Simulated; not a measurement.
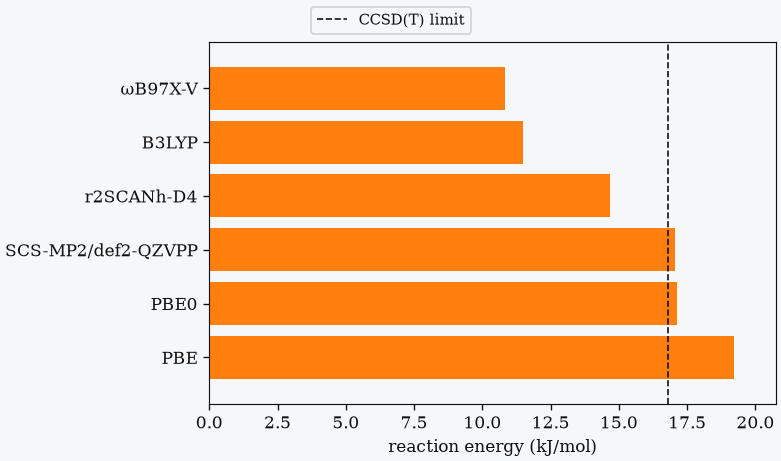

Electronic reaction energy of CH₃KS (C[S][K]) + CH₆OSSi (O[SiH2]CS) → C₂H₈OSSi (CO[SiH2]CS) + KHS ([SH][K]) (SMILES in brackets) at several levels (functionals in def2-TZVPP unless a basis is named), isolated molecules at PBE0-D4 triple-zeta geometries, minima by their frequencies, no zero-point or thermal terms. The line is frozen-core CCSD(T) at the basis limit (MP2 extrapolated from triple and quadruple zeta, plus CCSD(T) less MP2 in a smaller set). No dispersion term is added to B3LYP, PBE0 and PBE. The distance of SCS-MP2/def2-QZVPP to the limit includes basis error.

### Which level comes closest to the line (CCSD(T) limit), and which misses most?

Closest SCS-MP2/def2-QZVPP (17.0 kJ/mol), against 16.8 kJ/mol; farthest ωB97X-V (10.8 kJ/mol).

### Give the values.

```csv
level,kJ/mol,less CCSD(T) limit
ωB97X-V,10.8,−6.0
B3LYP,11.5,−5.3
r2SCANh-D4,14.7,−2.1
SCS-MP2/def2-QZVPP,17.0,0.3
PBE0,17.1,0.3
PBE,19.2,2.4
CCSD(T) limit,16.8,0.0
```

Caveats: no scalar relativity up to krypton; outer-core shells are correlated without core-valence functions, which makes the correlated values less sure; one conformer of each flexible molecule.
